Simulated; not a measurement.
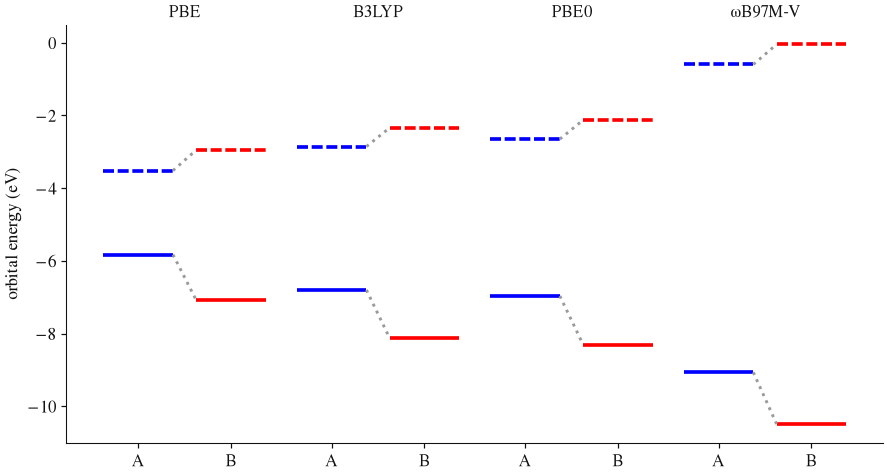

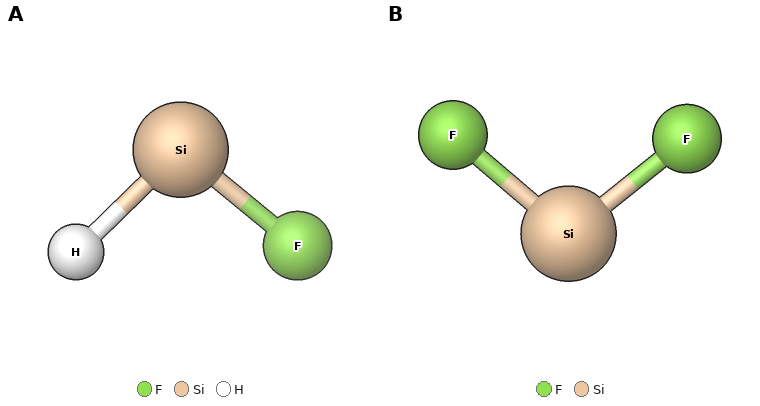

One change: A, SiHF (SMILES F[SiH]), becomes B, SiF₂ (SMILES F[Si]F). H on Si is replaced by F. HOMO (solid) and LUMO (dashed) computed in def2-TZVPP at PBE0-D4/def2-TZVP geometries, both minima by their frequencies, gas phase.

What does the change do to HOMO and LUMO?

PBE: the HOMO falls by 1.25 eV, the LUMO rises by 0.56 eV, and the separation goes from 2.31 to 4.13 eV. B3LYP: the HOMO falls by 1.32 eV, the LUMO rises by 0.52 eV, and the separation goes from 3.95 to 5.79 eV. PBE0: the HOMO falls by 1.34 eV, the LUMO rises by 0.52 eV, and the separation goes from 4.32 to 6.18 eV. ωB97M-V: the HOMO falls by 1.42 eV, the LUMO rises by 0.55 eV, and the separation goes from 8.47 to 10.44 eV.

Do the functionals agree on the effect?

They agree on the direction for both levels; the HOMO shift lies between −1.42 and −1.25 eV and the LUMO shift between 0.52 and 0.56 eV, while the separations themselves differ by up to 6.3 eV between functionals.
